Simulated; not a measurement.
# SnAu5: one candidate structure, part 2 of 3

Where does SnAu5 go from the start given, CaCu5 type (P6/mmm, No. 191)?

DFT PBE, scalar-relativistic, plane waves, PAW. The steps go on from the part before.

## (3) Coarse relaxation

Contents of input.yaml:

```yaml
crystal:
  lattice:
    - [5.42652608, 0.0, 0.0]
    - [-2.71326304, 4.6995094396, 0.0]
    - [0.0, 0.0, 4.3583122847]
  atoms:
    - { symbol: Sn, position: [0.0, 0.0, 0.0] }
    - { symbol: Au, position: [0.3333333333, 0.6666666667, 0.0] }
    - { symbol: Au, position: [0.6666666667, 0.3333333333, 0.0] }
    - { symbol: Au, position: [0.5, 0.0, 0.5] }
    - { symbol: Au, position: [0.5, 0.5, 0.5] }
    - { symbol: Au, position: [0.0, 0.5, 0.5] }
basis:
  ecutwfc: 420
kpoints:
  mp_grid: { grid: [6, 6, 4] }
hamiltonian:
  xc: pbe
scf:
  occupations: { method: gaussian, width: 0.1 }
  lower_state_search: "off"
output:
  forces: true
  stress: true
  eigenvalues: true
relax:
  adjacent_minimum: "off"
  f_tol: 0.04
  max_steps: 70
  cell: { stress_tol: 0.4 }
```

The run is started by

```bash
$ dft run input.yaml --threads 1 --pin off --max-ram 2560MiB --backend cpu --events-out ev --progress --plain --runs-dir out
```

The program printed:

```text
Warning: RAYON_NUM_THREADS=1 ignored (pool sized by the plan → 1); use --threads N
Engine: dft, x86_64-unknown-linux-gnu
Pseudopotentials: kind: paw
Pseudopotential: Sn, paw, valence charge 14, recommended cutoff 420 eV (normal), Sn.paw
Pseudopotential: Au, paw, valence charge 19, recommended cutoff 420 eV (normal), Au.paw
Functional definition: PBE
  parameter kappa = 0.804
  parameter beta = 0.06672455060314922
  exchange = pbe_x(kappa = kappa, mu = beta*pi^2/3)
  correlation = pbe_c(beta = beta)
Crystal: 6 atoms, lattice volume = 111.146 Å³
Basis set: ecut = 420 eV, 2193 PW (Γ), exchange–correlation on 80×80×60 points (8 copies of the dense FFT grid, shifted against one another)
Bands: 66, of which v1, the nominal top of the filled ones, is band 55 counted from 1 (54 counted from 0)
Symmetry: 24 space group operations
Space group: P6/mmm (ITA 191), of the structure as read, at distance tolerance 4.8e-5 Å
k-points: 21 of 144
Non-local potential: Sn, projectors of the file, l = 0: 2, l = 1: 2, l = 2: 2, l = 3: 2
Non-local potential: Au, projectors of the file, l = 0: 3, l = 1: 2, l = 2: 2, l = 3: 1
PAW form: soft (Blöchl's): semilocal exchange-correlation on the pseudo side does not see the compensation charge
PAW one-centre angular grid: Sn, 590 points (default); XC on 64 Gauss nodes
PAW one-centre angular grid: Au, 590 points (default); XC on 64 Gauss nodes
Initial density: superposition of atomic densities (neutral atoms: chi_scale 0, normalization atom), corrected by the library's trained network
Initial wavefunctions: pseudopotential atomic-orbital guess
Functional: x = pbe(κ = 0.804, μ = 0.2195149727645171), c = pbe(β = 0.06672455060314922)
SCF iter   1: F=—  HF=-71769.561441 eV  |F-HF|=—  |Δ(HF+E_count)|=         —  Δρ=4.52e-3  dr2=2.36e-2  ethr=1.77e-3  ⟨swp⟩=6.2  Hψ=5123  notcnv=0  defer=23
preconditioner: auto → Kerker (q_TF=auto, 2.719 Å⁻¹)  [metal: Δε(μ)=0.039 eV  Ē_g=12.574 eV  σ=0.100 eV  W_gap=0.21  n_scr=32 (ndim 8)  ℏωp=29.3 eV  f_vac=0.005  D(μ)=2.15/eV (n_scr^D=8)]
SCF iter   2: F=—  HF=-71769.558840 eV  |F-HF|=—  |Δ(HF+E_count)|=   2.60e-3  Δρ=2.45e-3  dr2=7.90e-3  ethr=2.17e-5  ⟨swp⟩=1.8  Hψ=1675  notcnv=0  defer=32
SCF iter   3: F=—  HF=-71769.557153 eV  |F-HF|=—  |Δ(HF+E_count)|=   1.69e-3  Δρ=5.26e-4  dr2=8.82e-4  ethr=7.25e-6  ⟨swp⟩=2.2  Hψ=1911  notcnv=0  defer=32
SCF iter   4: F=—  HF=-71769.556902 eV  |F-HF|=—  |Δ(HF+E_count)|=   2.51e-4  Δρ=1.98e-4  dr2=8.59e-5  ethr=8.09e-7  ⟨swp⟩=2.0  Hψ=1856  notcnv=0  defer=32
SCF iter   5: F=—  HF=-71769.556844 eV  |F-HF|=—  |Δ(HF+E_count)|=   5.80e-5  Δρ=6.43e-5  dr2=7.22e-6  ethr=7.88e-8  ⟨swp⟩=2.0  Hψ=1895  notcnv=0  defer=32
SCF iter   6: F=—  HF=-71769.556844 eV  |F-HF|=—  |Δ(HF+E_count)|=   2.31e-7  Δρ=2.63e-5  dr2=1.05e-6  ethr=6.62e-9  ⟨swp⟩=2.2  Hψ=2063  notcnv=0  defer=32
SCF iter   7: F=—  HF=-71769.556844 eV  |F-HF|=—  |Δ(HF+E_count)|=   5.06e-8  Δρ=8.42e-6  dr2=1.21e-7  ethr=9.65e-10  ⟨swp⟩=2.1  Hψ=2067  notcnv=0  defer=32
SCF iter   8: F=-71769.556844 eV  HF=-71769.556844 eV  |F-HF|=1.08e-9  |Δ(HF+E_count)|=   1.32e-8  Δρ=2.43e-6  dr2=8.13e-9  ethr=9.17e-11  ⟨swp⟩=9.4  Hψ=5750  notcnv=0
SCF 1 converged in 8 iterations: F = -71769.556844 eV  dr2 = 8.13e-9
relax step   1: F+E_penalty+E_count = -71769.55684427 eV  Δ(F+E_penalty+E_count) = +0.000e0 eV  max|allowed force component| = 2.930e-17 eV/Å  Δτ_max = 0.0000 Å  P = +21.393 GPa  Ω = 111.146 Å³  (8 SCF iters, dr2 threshold 1.00e-7 eV, accepted)
Crystal: 6 atoms, lattice volume = 124.737 Å³
Basis set: ecut = 420 eV, 2427 PW (Γ), exchange–correlation on 80×80×60 points (8 copies of the dense FFT grid, shifted against one another)
Initial density: handed on by an earlier stage of this run
Initial wavefunctions: those handed on with the density
iter 1 solved again at ethr=3.85e-4 eV; its pass at ethr=3.10e-3 eV (dr2=4.20e-1 eV) is discarded
SCF iter   1: F=—  HF=-71770.620488 eV  |F-HF|=—  |Δ(HF+E_count)|=         —  Δρ=1.12e-2  dr2=4.22e-1  ethr=3.85e-4  ⟨swp⟩=2.2  Hψ=6798  notcnv=0
preconditioner: auto → LDOS  [metal: Δε(μ)=0.011 eV  Ē_g=11.760 eV  σ=0.100 eV  W_gap=0.06  n_scr=44 (ndim 8)  ℏωp=27.6 eV  f_vac=0.011  D(μ)=2.86/eV (n_scr^D=20)  β→1.0]
SCF iter   2: F=—  HF=-71770.528942 eV  |F-HF|=—  |Δ(HF+E_count)|=   9.15e-2  Δρ=6.76e-3  dr2=5.04e-2  ethr=3.85e-4  ⟨swp⟩=2.1  Hψ=2197  notcnv=0
SCF iter   3: F=—  HF=-71770.519465 eV  |F-HF|=—  |Δ(HF+E_count)|=   9.48e-3  Δρ=3.88e-3  dr2=2.13e-2  ethr=4.62e-5  ⟨swp⟩=2.0  Hψ=2764  notcnv=0  defer=38
SCF iter   4: F=—  HF=-71770.514241 eV  |F-HF|=—  |Δ(HF+E_count)|=   5.22e-3  Δρ=1.40e-3  dr2=3.45e-3  ethr=1.96e-5  ⟨swp⟩=2.5  Hψ=2052  notcnv=0  defer=38
SCF iter   5: F=—  HF=-71770.513442 eV  |F-HF|=—  |Δ(HF+E_count)|=   7.99e-4  Δρ=3.23e-4  dr2=1.58e-4  ethr=3.16e-6  ⟨swp⟩=2.0  Hψ=1764  notcnv=0  defer=38
SCF iter   6: F=—  HF=-71770.513314 eV  |F-HF|=—  |Δ(HF+E_count)|=   1.28e-4  Δρ=5.15e-5  dr2=3.63e-6  ethr=1.45e-7  ⟨swp⟩=2.0  Hψ=2004  notcnv=0  defer=38
SCF iter   7: F=-71770.513314 eV  HF=-71770.513314 eV  |F-HF|=1.83e-8  |Δ(HF+E_count)|=   6.19e-8  Δρ=9.43e-6  dr2=9.57e-8  ethr=5.50e-10  ⟨swp⟩=9.9  Hψ=6817  notcnv=0
SCF 2 converged in 7 iterations: F = -71770.513314 eV  dr2 = 9.57e-8
relax step   2: F+E_penalty+E_count = -71770.51331408 eV  Δ(F+E_penalty+E_count) = -9.565e-1 eV  max|allowed force component| = 1.850e-17 eV/Å  Δτ_max = 0.0000 Å  P = +2.688 GPa  Ω = 124.737 Å³  energy of the carried Pulay correction = -5.333e-3 eV  (7 SCF iters, dr2 threshold 6.00e-7 eV, accepted)
Crystal: 6 atoms, lattice volume = 126.840 Å³
Basis set: ecut = 420 eV, 2451 PW (Γ), exchange–correlation on 80×80×60 points (8 copies of the dense FFT grid, shifted against one another)
iter 1 solved again at ethr=9.10e-6 eV; its pass at ethr=3.10e-3 eV (dr2=9.92e-3 eV) is discarded
SCF iter   1: F=—  HF=-71770.550145 eV  |F-HF|=—  |Δ(HF+E_count)|=         —  Δρ=1.91e-3  dr2=1.01e-2  ethr=9.10e-6  ⟨swp⟩=2.0  Hψ=6111  notcnv=0
preconditioner: auto → LDOS  [metal: Δε(μ)=0.029 eV  Ē_g=11.589 eV  σ=0.100 eV  W_gap=0.16  n_scr=44 (ndim 8)  ℏωp=27.4 eV  f_vac=0.014  D(μ)=2.39/eV (n_scr^D=8)  β→1.0]
SCF iter   2: F=—  HF=-71770.548255 eV  |F-HF|=—  |Δ(HF+E_count)|=   1.89e-3  Δρ=1.27e-3  dr2=1.86e-3  ethr=9.10e-6  ⟨swp⟩=2.0  Hψ=1963  notcnv=0
SCF iter   3: F=—  HF=-71770.547810 eV  |F-HF|=—  |Δ(HF+E_count)|=   4.45e-4  Δρ=5.06e-4  dr2=3.90e-4  ethr=1.70e-6  ⟨swp⟩=2.0  Hψ=2399  notcnv=0
SCF iter   4: F=—  HF=-71770.547629 eV  |F-HF|=—  |Δ(HF+E_count)|=   1.80e-4  Δρ=1.17e-4  dr2=2.79e-5  ethr=3.58e-7  ⟨swp⟩=2.0  Hψ=1836  notcnv=0
SCF iter   5: F=-71770.547623 eV  HF=-71770.547623 eV  |F-HF|=2.75e-7  |Δ(HF+E_count)|=   6.05e-6  Δρ=1.82e-5  dr2=5.41e-7  ethr=5.50e-10  ⟨swp⟩=5.9  Hψ=6960  notcnv=0
SCF 3 converged in 5 iterations: F = -71770.547623 eV  dr2 = 5.41e-7
relax step   3: F+E_penalty+E_count = -71770.54762288 eV  Δ(F+E_penalty+E_count) = -3.431e-2 eV  max|allowed force component| = 2.544e-17 eV/Å  Δτ_max = 0.0000 Å  P = +0.672 GPa  Ω = 126.840 Å³  energy of the carried Pulay correction = -6.131e-3 eV  (5 SCF iters, dr2 threshold 6.00e-7 eV, accepted)
Crystal: 6 atoms, lattice volume = 127.754 Å³
Basis set: ecut = 420 eV, 2511 PW (Γ), exchange–correlation on 80×80×60 points (8 copies of the dense FFT grid, shifted against one another)
iter 1 solved again at ethr=2.43e-6 eV; its pass at ethr=3.10e-3 eV (dr2=2.64e-3 eV) is discarded
SCF iter   1: F=—  HF=-71770.559490 eV  |F-HF|=—  |Δ(HF+E_count)|=         —  Δρ=1.32e-3  dr2=3.21e-3  ethr=2.43e-6  ⟨swp⟩=2.1  Hψ=6618  notcnv=0
preconditioner: auto → LDOS  [metal: Δε(μ)=0.095 eV  Ē_g=11.526 eV  σ=0.100 eV  W_gap=0.43  n_scr=44 (ndim 8)  ℏωp=27.3 eV  f_vac=0.016  D(μ)=2.55/eV (n_scr^D=20)  β→1.0]
SCF iter   2: F=—  HF=-71770.558818 eV  |F-HF|=—  |Δ(HF+E_count)|=   6.72e-4  Δρ=5.87e-4  dr2=3.80e-4  ethr=2.43e-6  ⟨swp⟩=2.0  Hψ=1971  notcnv=0
SCF iter   3: F=—  HF=-71770.558709 eV  |F-HF|=—  |Δ(HF+E_count)|=   1.09e-4  Δρ=2.79e-4  dr2=1.11e-4  ethr=3.49e-7  ⟨swp⟩=2.1  Hψ=2401  notcnv=0
SCF iter   4: F=—  HF=-71770.558680 eV  |F-HF|=—  |Δ(HF+E_count)|=   2.84e-5  Δρ=6.64e-5  dr2=7.82e-6  ethr=1.02e-7  ⟨swp⟩=2.0  Hψ=1878  notcnv=0
SCF iter   5: F=-71770.558679 eV  HF=-71770.558679 eV  |F-HF|=1.80e-7  |Δ(HF+E_count)|=   1.70e-6  Δρ=1.22e-5  dr2=2.82e-7  ethr=5.50e-10  ⟨swp⟩=4.4  Hψ=6121  notcnv=0
SCF 4 converged in 5 iterations: F = -71770.558679 eV  dr2 = 2.82e-7
relax step   4: F+E_penalty+E_count = -71770.55867856 eV  Δ(F+E_penalty+E_count) = -1.106e-2 eV  max|allowed force component| = 2.737e-17 eV/Å  Δτ_max = 0.0000 Å  P = -0.234 GPa  Ω = 127.754 Å³  energy of the carried Pulay correction = -6.503e-3 eV  (5 SCF iters, dr2 threshold 6.00e-7 eV, accepted)
Crystal: 6 atoms, lattice volume = 127.356 Å³
iter 1 solved again at ethr=5.57e-7 eV; its pass at ethr=3.10e-3 eV (dr2=6.08e-4 eV) is discarded
SCF iter   1: F=—  HF=-71770.561876 eV  |F-HF|=—  |Δ(HF+E_count)|=         —  Δρ=8.31e-4  dr2=5.54e-4  ethr=5.57e-7  ⟨swp⟩=2.7  Hψ=6757  notcnv=0
preconditioner: auto → LDOS  [metal: Δε(μ)=0.050 eV  Ē_g=11.539 eV  σ=0.100 eV  W_gap=0.27  n_scr=44 (ndim 8)  ℏωp=27.3 eV  f_vac=0.017  D(μ)=3.13/eV (n_scr^D=20)  β→1.0]
SCF iter   2: F=—  HF=-71770.561760 eV  |F-HF|=—  |Δ(HF+E_count)|=   1.17e-4  Δρ=2.72e-4  dr2=6.94e-5  ethr=5.09e-7  ⟨swp⟩=2.4  Hψ=2124  notcnv=0
SCF iter   3: F=—  HF=-71770.561741 eV  |F-HF|=—  |Δ(HF+E_count)|=   1.89e-5  Δρ=9.64e-5  dr2=1.14e-5  ethr=6.37e-8  ⟨swp⟩=2.0  Hψ=2499  notcnv=0
SCF iter   4: F=-71770.561738 eV  HF=-71770.561738 eV  |F-HF|=1.11e-7  |Δ(HF+E_count)|=   2.92e-6  Δρ=1.76e-5  dr2=4.34e-7  ethr=5.39e-10  ⟨swp⟩=4.7  Hψ=6534  notcnv=0
SCF 5 converged in 4 iterations: F = -71770.561738 eV  dr2 = 4.34e-7
relax step   5: F+E_penalty+E_count = -71770.56173787 eV  Δ(F+E_penalty+E_count) = -3.059e-3 eV  max|allowed force component| = 9.252e-18 eV/Å  Δτ_max = 0.0000 Å  P = -0.007 GPa  Ω = 127.356 Å³  energy of the carried Pulay correction = -6.394e-3 eV  (4 SCF iters, dr2 threshold 5.87e-7 eV, accepted)
Basis set: ecut = 420 eV, 2511 PW (Γ), exchange–correlation on 80×80×64 points (8 copies of the dense FFT grid, shifted against one another)
Initial wavefunctions: pseudopotential atomic-orbital guess (no wavefunctions were taken with the density)
iter 1 solved again at ethr=1.29e-7 eV; its pass at ethr=3.10e-3 eV (dr2=1.40e-4 eV) is discarded
SCF iter   1: F=—  HF=-71770.552640 eV  |F-HF|=—  |Δ(HF+E_count)|=         —  Δρ=1.62e-3  dr2=9.18e-5  ethr=1.29e-7  ⟨swp⟩=3.3  Hψ=8384  notcnv=0
preconditioner: auto → LDOS  [metal: Δε(μ)=0.053 eV  Ē_g=11.541 eV  σ=0.100 eV  W_gap=0.28  n_scr=44 (ndim 8)  ℏωp=27.3 eV  f_vac=0.016  D(μ)=3.11/eV (n_scr^D=20)  β→1.0]
SCF iter   2: F=—  HF=-71770.567233 eV  |F-HF|=—  |Δ(HF+E_count)|=   1.46e-2  Δρ=5.12e-5  dr2=5.79e-6  ethr=8.43e-8  ⟨swp⟩=2.0  Hψ=2006  notcnv=0
SCF iter   3: F=—  HF=-71770.567209 eV  |F-HF|=—  |Δ(HF+E_count)|=   2.46e-5  Δρ=1.69e-5  dr2=3.70e-7  ethr=5.31e-9  ⟨swp⟩=2.0  Hψ=1944  notcnv=0
SCF iter   4: F=—  HF=-71770.567209 eV  |F-HF|=—  |Δ(HF+E_count)|=   9.67e-8  Δρ=1.33e-5  dr2=2.55e-7  ethr=3.40e-10  ⟨swp⟩=2.0  Hψ=2490  notcnv=0
SCF iter   5: F=—  HF=-71770.567209 eV  |F-HF|=—  |Δ(HF+E_count)|=   6.26e-8  Δρ=2.15e-6  dr2=7.59e-9  ethr=2.34e-10  ⟨swp⟩=2.1  Hψ=2177  notcnv=0
SCF iter   6: F=-71770.567209 eV  HF=-71770.567209 eV  |F-HF|=3.35e-10  |Δ(HF+E_count)|=   1.69e-9  Δρ=8.16e-7  dr2=7.13e-10  ethr=3.52e-12  ⟨swp⟩=5.7  Hψ=4818  notcnv=0
SCF 6 converged in 6 iterations: F = -71770.567209 eV  dr2 = 7.13e-10
relax step   6: F+E_penalty+E_count = -71770.56720874 eV  Δ(F+E_penalty+E_count) = -5.471e-3 eV  max|allowed force component| = 1.041e-17 eV/Å  Δτ_max = 0.0000 Å  P = +0.007 GPa  Ω = 127.356 Å³  stress off target by 1.26e-1 GPa  SCF on the basis re-selected at this cell (its energy is not comparable with the rows above)  (6 SCF iters)
basis re-selected at this cell: Δ(F+E_penalty+E_count) = -5.471e-3 eV, ΔP = +0.014 GPa vs the last step (what re-selecting the basis moved, of the pressure what is left beyond the Pulay correction that the steps carried, after the strain that the cell walked since its last selection, with what the two solves' SCF thresholds leave and, on support functions, any second-order correction that the steps lacked; it is no measure of the basis error at this ecutwfc). The dense FFT grid was sized anew with the basis: this SCF ran on 40×40×32 points, the steps before it on 40×40×30, so part of this shift can come from that change (see relax.cell in the input reference). This SCF's stress stands 1.26e-1 GPa from its target on what of the cell is left free (relax.cell.stress_tol is 4.00e-1 GPa) and its largest allowed force component is 1.04e-17 eV/Å (relax.f_tol is 4.00e-2 eV/Å): within both
SCF converged after 6 iterations
Free energy (F): -71770.567209 eV
Harris-Foulkes:  -71770.567209 eV  (|F-HF|=3.35e-10)
Internal energy: -71770.551613 eV  (E = F + TS)
E sigma→0 (E₀):  -71770.559411 eV
Entropy (-TS):   -0.015595 eV (-2.599 meV/atom)
Fermi energy:    15.612972 eV
--- Per-component energies (eV) ---
  E_band       = -1511.657959
  E_kinetic    = 3206.005594
  E_local      = -12114.626385  (includes V_loc(G=0)·N_el)
  E_nonlocal   = 336.368315
  E_hartree    = 5344.362450
  E_xc         = -1521.508514
  E_vxc        = -1470.151916  (∫ρ·V_xc dr)
  E_paw        = -52666.336164  (= ΣΔE_a)
  E_vpaw       = -2157.987747  (= ΣTr[D̂ρ^β])
  E_aug_tail   = 0.007287  (compensation charges beyond the density's cutoff)
  E_ewald      = -14354.824195
  E_smearing   = -0.015595  (= −TS)
  E_closure    = 0.000000  (closes the sum)
  Σ components = -71770.567209   (vs F -71770.567209, Δ=0.00e0)
--- Forces (eV/Å), atoms counted from 1 ---
  atom   1  Sn    -0.00000000     0.00000000     0.00000000
  atom   2  Au     0.00000000     0.00000000    -0.00000000
  atom   3  Au    -0.00000000    -0.00000000     0.00000000
  atom   4  Au    -0.00000000     0.00000000     0.00000000
  atom   5  Au    -0.00000000     0.00000000     0.00000000
  atom   6  Au     0.00000000     0.00000000     0.00000000
  max |Σ_I F_I| component: 1.16e-18 eV/Å
--- Stress (GPa, compression-positive) ---
       -0.052772      -0.000000       0.000000
       -0.000000      -0.052772       0.000000
        0.000000       0.000000       0.126268
  P = ⅓ Tr σ = 0.0069 GPa (0.069 kbar)
--- Band table (eV; the first three rows and the last of 21) ---
  k-point 0: bands = ["-89.7531", "-89.7518", "-89.6610", "-89.6512", "-89.6512", "-41.3063", "-41.2962", "-41.2313", "-41.1917", "-41.1917", "-41.1915", "-41.1915", "-41.1279", "-41.1279", "-41.1011", "-41.1011", "-41.0613", "-41.0220", "-41.0220", "-40.9819", "-6.2187", "-6.1965", "-6.1965", "-6.1586", "-6.1586", "6.1300", "8.0363", "9.9930", "10.0033", "10.0033", "10.1588", "10.1588", "10.3451", "10.5575", "10.5575", "11.0050", "11.0850", "11.0850", "11.2010", "11.2010", "11.6616", "12.2776", "12.2776", "12.6840", "12.7828", "12.7828", "12.8544", "12.9034", "12.9034", "13.8830", "13.8830", "14.3315", "14.6404", "14.9966", "15.8424", "15.8424", "17.5101", "17.5101", "18.7967", "19.3675", "21.1574", "21.1574", "22.1826", "23.5198", "23.5198", "24.6901"]
  k-point 1: bands = ["-89.7529", "-89.7518", "-89.6611", "-89.6512", "-89.6512", "-41.3367", "-41.2709", "-41.2066", "-41.2066", "-41.2004", "-41.1837", "-41.1837", "-41.1355", "-41.1355", "-41.0873", "-41.0860", "-41.0860", "-41.0222", "-41.0222", "-40.9819", "-6.2169", "-6.1969", "-6.1969", "-6.1585", "-6.1585", "6.5902", "8.1417", "9.1029", "9.7418", "9.7418", "10.2426", "10.2426", "10.4122", "10.4122", "10.4738", "11.0799", "11.0799", "11.1416", "11.5074", "11.5074", "12.1815", "12.3450", "12.5959", "12.5959", "12.6685", "12.8194", "12.8194", "13.2193", "13.2193", "13.3463", "13.3463", "13.7982", "14.3317", "15.1899", "16.4278", "16.4278", "17.4376", "17.4376", "18.0708", "19.8466", "19.8466", "20.3721", "21.1079", "21.1079", "21.7413", "27.0637"]
  k-point 2: bands = ["-89.7527", "-89.7518", "-89.6613", "-89.6512", "-89.6512", "-41.3572", "-41.2348", "-41.2185", "-41.2185", "-41.1796", "-41.1717", "-41.1717", "-41.1474", "-41.1474", "-41.1241", "-41.0740", "-41.0740", "-41.0225", "-41.0225", "-40.9819", "-6.2151", "-6.1972", "-6.1972", "-6.1584", "-6.1584", "7.4463", "7.9453", "8.6594", "9.4776", "9.4776", "10.1885", "10.2163", "10.2163", "10.5347", "10.5347", "11.2308", "11.3112", "11.4714", "11.4714", "11.7088", "11.7088", "11.9589", "11.9589", "12.6530", "12.8283", "12.8283", "13.0891", "13.0891", "13.1400", "13.2586", "14.0263", "14.0263", "14.3319", "15.7318", "17.2740", "17.2740", "17.4619", "17.4619", "17.7764", "18.2579", "18.2579", "18.6247", "19.8572", "19.8572", "25.7322", "26.1705"]
  k-point 20: bands = ["-89.7523", "-89.7523", "-89.6562", "-89.6562", "-89.6512", "-41.2801", "-41.2801", "-41.2198", "-41.1998", "-41.1998", "-41.1700", "-41.1651", "-41.1651", "-41.1083", "-41.0944", "-41.0944", "-41.0743", "-41.0620", "-41.0172", "-41.0172", "-6.2141", "-6.1976", "-6.1976", "-6.1593", "-6.1593", "8.0874", "9.4125", "9.4125", "9.6527", "9.6527", "9.7553", "10.3764", "10.5778", "10.5778", "10.8457", "10.8457", "11.2388", "11.2388", "11.3350", "11.4257", "11.4257", "11.9213", "12.1515", "12.2214", "12.3183", "12.6214", "12.6214", "12.6569", "12.6689", "12.6689", "13.1697", "13.4485", "13.4485", "14.0159", "14.0159", "14.9697", "18.7857", "19.3216", "19.3216", "19.3464", "21.8683", "21.8683", "24.0065", "24.0065", "25.1220", "26.4873"]
--- Relaxed structure (5 steps of the walk, 5 accepted, 1 SCFs on fresh bases) ---
  F+E_penalty+E_count = -71770.56720874 eV   max|allowed force component| = 1.041e-17 eV/Å   (the final SCF, on the basis selected at the relaxed cell)
  cell:  # Å, volume = 127.3555 Å³
    - [5.5820760679239445, -1.7389540716456673e-33, -1.4491283930380562e-34]
    - [-2.7910380339619723, 4.834219680679286, -4.92285481120422e-34]
    - [-2.3277337966727607e-34, -5.237401042513711e-34, 4.719495732234792]
  atoms:
    - { symbol: Sn, position: [-5.531996399383253e-35, -2.006386441096216e-35, -3.655632770054043e-35] }
    - { symbol: Au, position: [0.33333333333333326, 0.6666666666666666, 2.009639043264757e-34] }
    - { symbol: Au, position: [0.6666666666666666, 0.33333333333333326, 1.7242465164105904e-34] }
    - { symbol: Au, position: [0.49999999999999994, -5.079999712562762e-35, 0.49999999999999994] }
    - { symbol: Au, position: [0.49999999999999994, 0.49999999999999994, 0.49999999999999994] }
    - { symbol: Au, position: [4.7935110819910383e-35, 0.49999999999999994, 0.49999999999999994] }
```

It took 57 s on 1 thread of Intel Xeon Platinum 8175M at 2.50GHz (Skylake/Cascade Lake), shared host; peak memory 0.53 GiB.

The steps of the relaxation:

```
step  E - E(step 1) (eV/cell)  largest force component (eV/Å)  pressure (GPa)  volume (Å³)
   1                   0.0000                          0.0000           21.39       111.15
   2                  -0.9565                          0.0000            2.69       124.74
   3                  -0.9908                          0.0000            0.67       126.84
   4                  -1.0018                          0.0000           -0.23       127.75
   5                  -1.0049                          0.0000           -0.01       127.36
   6                  -1.0104                          0.0000            0.01       127.36
```

Step 1 is the start. Step 6 repeats the geometry before it on a plane-wave basis chosen anew for that cell, so its energy need not be comparable with the rows above.

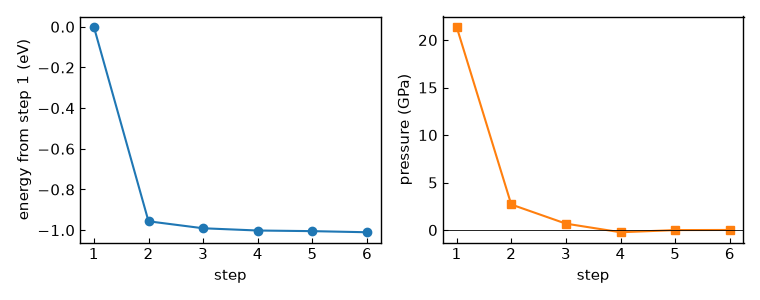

Energy and pressure along the relaxation.

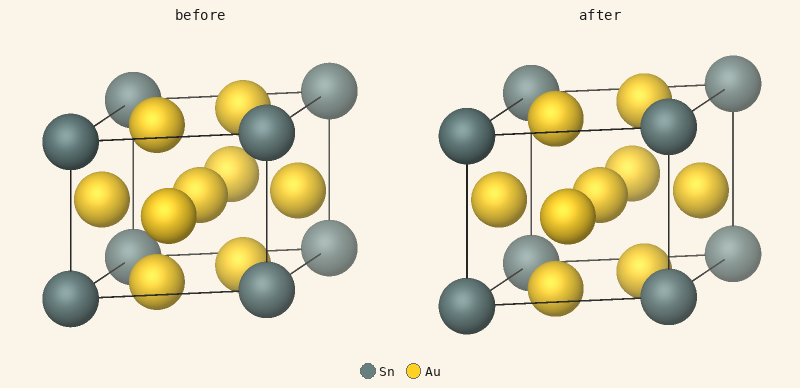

The structure before (left) and after (right) the relaxation, drawn at the same scale.

|  | before | after | change |
| --- | --- | --- | --- |
| a (Å) | 5.427 | 5.582 | +2.9 % |
| b (Å) | 5.427 | 5.582 | +2.9 % |
| c (Å) | 4.358 | 4.719 | +8.3 % |
| volume (Å³/atom) | 18.52 | 21.23 | +14.6 % |
| shortest distance (Å) | 2.684 | 2.791 | +4.0 % |
| space group (0.01 Å) | P6/mmm | P6/mmm | same |

The run keeps the 24 symmetry operations of the start, so it could not have lowered the symmetry.

(Part 2 of 3 ends here.)
